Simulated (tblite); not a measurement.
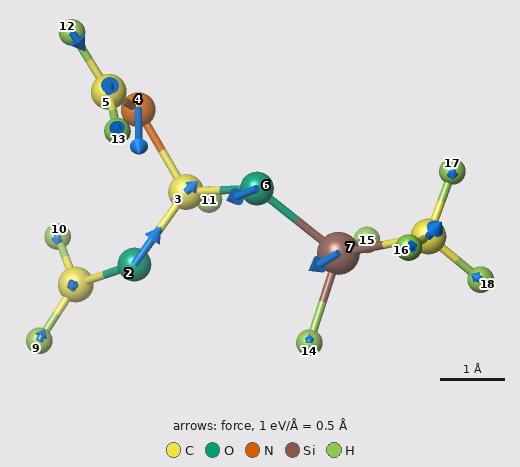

Starting geometry of C4H10NO2Si (multiplicity 2) with the computed forces as blue arrows. Style: ball-and-stick. Shown at a tilt.

The calculation used GFN2-xTB geometry optimisation, gas phase in tblite. 

### Is this structure relaxed? If not, where do the atoms go?

It isn't relaxed: the largest force vector, on the N atom, is 2.89 eV/Å. The final displacements have little in common with the starting forces (cosine between the two patterns 0.20). The atom that moves furthest after the best rigid fit is an H atom (1.81 Å). Largest moves by element: H 1.81 Å, O 1.04 Å, N 0.93 Å, C 0.82 Å, Si 0.60 Å. Among the contacts that change: C–N 1.499 → 1.437 Å, C–O 1.421 → 1.361 Å, C–O 1.439 → 1.397 Å, C–Si 1.852 → 1.893 Å. Among the angles between lasting bonds that change: O–Si–C 113.2° → 101.2°, C–N–C 111.2° → 121.5°, O–C–N 113.9° → 108.0°. Among other motions, groups turn about C–O by about 105°, C–N by about 65°. Over 179 geometry steps the energy falls by 52.7 kJ/mol.

Run time: the GFN2-xTB geometry optimisation behind this (18 atoms in its input) took 1.4 s of wall time on one thread of Arm Neoverse V1, with a peak memory of 0.24 GiB. The host was shared with other jobs, which can slow a run.
